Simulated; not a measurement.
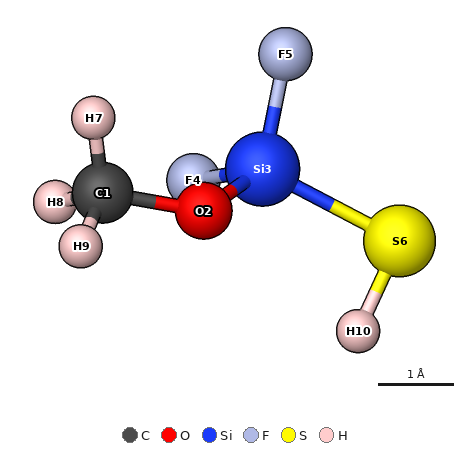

**Figure 1.** The input geometry of run 1 (ball-and-stick view, seen at a tilt; atoms are numbered from 1 in the order of the input). Bond lengths as drawn: C–H 1.09 Å, C–O 1.42 Å, F–Si 1.58 to 1.59 Å, H–S 1.34 Å, O–Si 1.61 Å and S–Si 2.10 Å.

# What a change does: single-point calculation on CH$_{4}$F$_{2}$OSSi

System: CH$_{4}$F$_{2}$OSSi.
Method of run 1: RKS PBE0-D4/def2-TZVPP.

The geometry comes from this level: PBE0-D4/def2-TZVP. Text and figures count atoms from 1; the logs count them from 0 in places.

## The input, run 1
```yaml
crystal:
  periodic: [false, false, false]
  atoms:
    - {symbol: C, position_ang: [-0.185097, -1.188406, 1.142119]}
    - {symbol: O, position_ang: [0.269659, 0.045285, 0.611103]}
    - {symbol: Si, position_ang: [-0.235359, 0.741902, -0.747574]}
    - {symbol: F, position_ang: [-0.346863, -0.370053, -1.872939]}
    - {symbol: F, position_ang: [-1.691141, 1.346177, -0.611615]}
    - {symbol: S, position_ang: [1.026929, 2.326451, -1.281911]}
    - {symbol: H, position_ang: [-1.168547, -1.067444, 1.603082]}
    - {symbol: H, position_ang: [-0.242928, -1.957007, 0.366998]}
    - {symbol: H, position_ang: [0.526461, -1.505077, 1.904545]}
    - {symbol: H, position_ang: [2.129987, 1.577074, -1.110908]}
basis:
  gaussian: {orbitals: def2-TZVPP}
hamiltonian: {xc: pbe0, dispersion: d4}
output: {orbitals: {seedname: orbitals}}
```

Hardware: 4 CPU threads, shared host.

## Output (run 1)
```
Functional definition: PBE0
  parameter a = 0.25
  parameter kappa = 0.804
  parameter beta = 0.06672455060314922
  exchange = (1 - a)*pbe_x(kappa = kappa, mu = beta*pi^2/3) + a*exact_x
  correlation = pbe_c(beta = beta)
1485 factors; their error is unknown
mean field evaluation 1: about -27283.9824 eV, gradient 6.3e1 eV
mean field evaluation 2: about -27278.2329 eV, gradient 8.8e1 eV
mean field evaluation 4: about -27290.3908 eV, gradient 3.2e0 eV
mean field evaluation 8: about -27290.4069 eV, gradient 5.8e-2 eV
mean field evaluation 16: about -27290.4523 eV, gradient 6.5e-5 eV
mean field -27290.45227998 eV, -1002.9056231562 hartree, gradient 6.5e-5 eV, S^2 0.000000; 0 other end points of the search recorded, 0 dependent functions left out
reference -27290.45230945 eV, -1002.9056242394 hartree; 33, 33 occupied and 231, 231 virtual orbitals, 1485 factors
Total energy: -27290.65999423 eV, -1002.9132565144 hartree
```

The input of run 2 differs as follows (lines with − go, lines with + come):
```diff
-  gaussian: {orbitals: def2-TZVPP}
+  gaussian: {orbitals: def2-SVP}
```

Predict how the results change.

The total energy of run 2 is 406.4 kcal/mol higher, which measures the change of settings and not a stability. The HOMO goes from −8.10 to −7.96 eV. The LUMO goes from 0.23 to 0.66 eV. The basis functions go from 264 to 112.

## Output (run 2)
```
Functional definition: PBE0
  parameter a = 0.25
  parameter kappa = 0.804
  parameter beta = 0.06672455060314922
  exchange = (1 - a)*pbe_x(kappa = kappa, mu = beta*pi^2/3) + a*exact_x
  correlation = pbe_c(beta = beta)
1060 factors; integrals over basis functions are off by at most 1.3e-3 eV
mean field evaluation 1: about -27267.4932 eV, gradient 5.4e1 eV
mean field evaluation 2: about -27263.6808 eV, gradient 7.3e1 eV
mean field evaluation 4: about -27272.6802 eV, gradient 2.3e0 eV
mean field evaluation 8: about -27272.8286 eV, gradient 1.7e-1 eV
mean field evaluation 16: about -27272.8286 eV, gradient 7.4e-5 eV
mean field -27272.82863319 eV, -1002.2579660824 hartree, gradient 9.5e-6 eV, S^2 0.000000; 0 other end points of the search recorded, 0 dependent functions left out
reference -27272.82865807 eV, -1002.2579669969 hartree; 33, 33 occupied and 79, 79 virtual orbitals, 1060 factors
Total energy: -27273.03634285 eV, -1002.2655992719 hartree
```

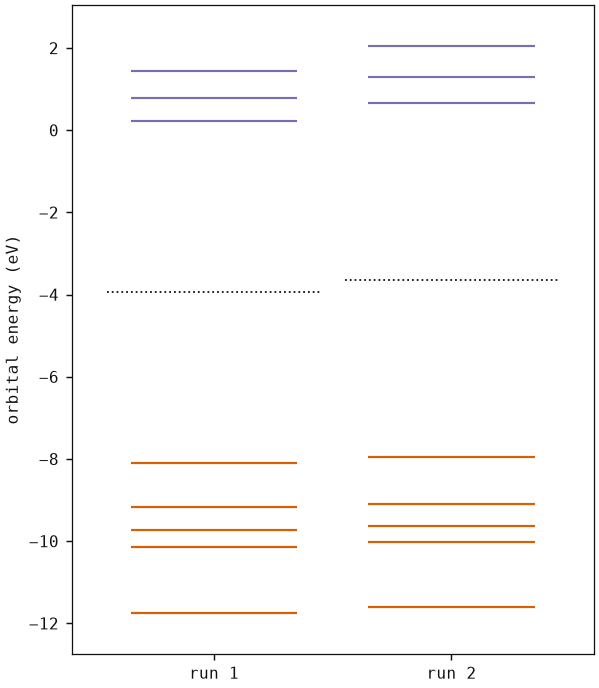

**Figure 2.** The five highest filled and three lowest empty orbital energies of the two runs; the dotted lines part filled from empty levels. The HOMO–LUMO gap is 8.32 eV in run 1 and 8.62 eV in run 2.

## The two runs side by side

| quantity | run 1 | run 2 |
| --- | --- | --- |
| outcome | converged | converged |
| total energy (hartree) | −1002.913257 | −1002.265599 |
| HOMO (eV) | −8.10 | −7.96 |
| LUMO (eV) | 0.23 | 0.66 |
| basis functions | 264 | 112 |
| wall time (shared host) | 7 s | 2.1 s |

Hardware used for the timed run behind this: 4 threads of Arm Neoverse N1. The machine was shared, and the program was a development build.
